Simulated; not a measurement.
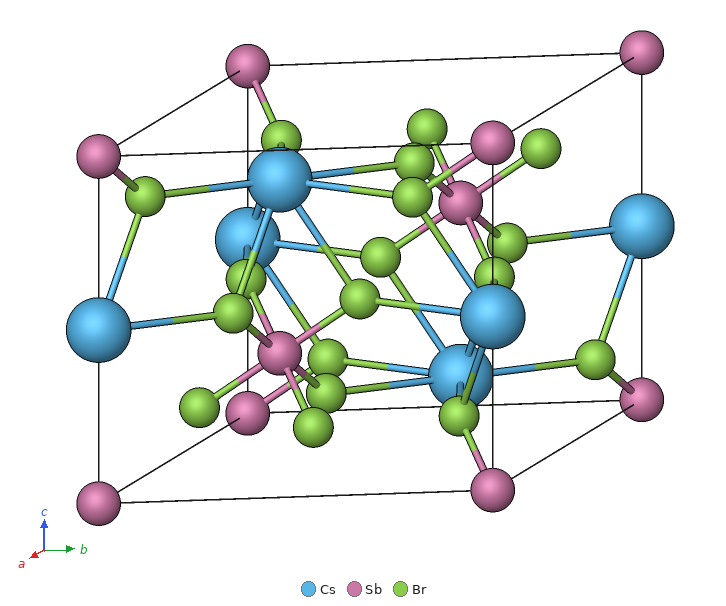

View slightly off an axis, drawn as a ball-and-stick model. The lines enclose the conventional unit cell; boundary atoms appear with their images. Cell: a = 10.37 Å, b = 10.37 Å, c = 9.33 Å, α = 90.00°, β = 90.00°, γ = 120.00°.

Provenance: a generated cell, made by putting these elements into a known structure type (the compound may or may not exist in this form). The picture shows the end point of a geometry optimisation with DFT, PAW plane waves, r2SCAN.

### Caption:

Composition: CsSbBr₆. It is rhombohedral (trigonal R), space group R-3 (No. 148). Cell content 3 Cs, 3 Sb, 18 Br; Z = 3. Each Cs has twelve Br in a distorted cuboctahedral arrangement at about 3.8 to 4.0 Å. Sb is coordinated by six Br in an octahedral arrangement at about 2.6 Å. Br is coordinated by two Cs and one Sb (about 3.8 to 4.0 Å to Cs, 2.6 Å to Sb). With all bonds counted the structure is a three-dimensional framework. Leaving out the bonds to Cs, what remains is separate SbBr6 groups.

Theory: DFT, PAW plane waves, r2SCAN. Numerical settings: a cutoff energy of 500 eV, k-points about 0.24 Å⁻¹ apart, Gaussian smearing of 0.051 eV, no spin polarisation.

### How large a gap does the method give, if there is one?

A semiconductor at this level, with a gap of 1.33 eV on the k-mesh.

### State the Bader charges by element.

Cs +0.88 e; Sb +1.85 e; Br -0.45 e.

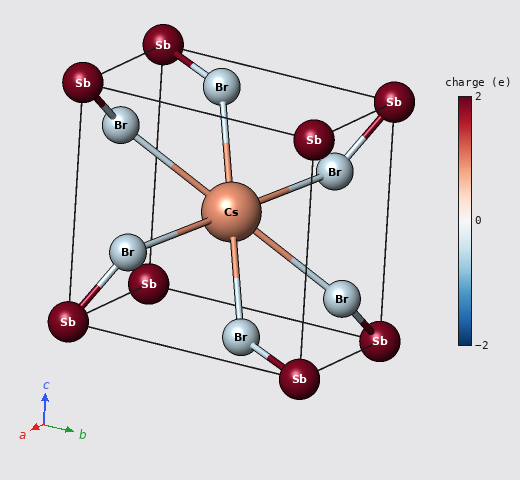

The atoms coloured by those charges. The run's cell of 8 atoms is drawn, so axes and origin can differ from the first picture.

### Is the structure relaxed at this level of theory?

Yes. All forces vanish to within 0.01 eV/Å. The pressure is 0.0 GPa, close to zero.

Cost: the run behind this (8 atoms in its input) took 2.9 min of wall time on 2 threads of Arm Neoverse V1. Launch command: `dft run input.yaml --threads 2 --pin off --max-ram 3584MiB --backend cpu --events-out ev --progress --plain --runs-dir out`. The host was shared, so the time is rough. The program was a development build.
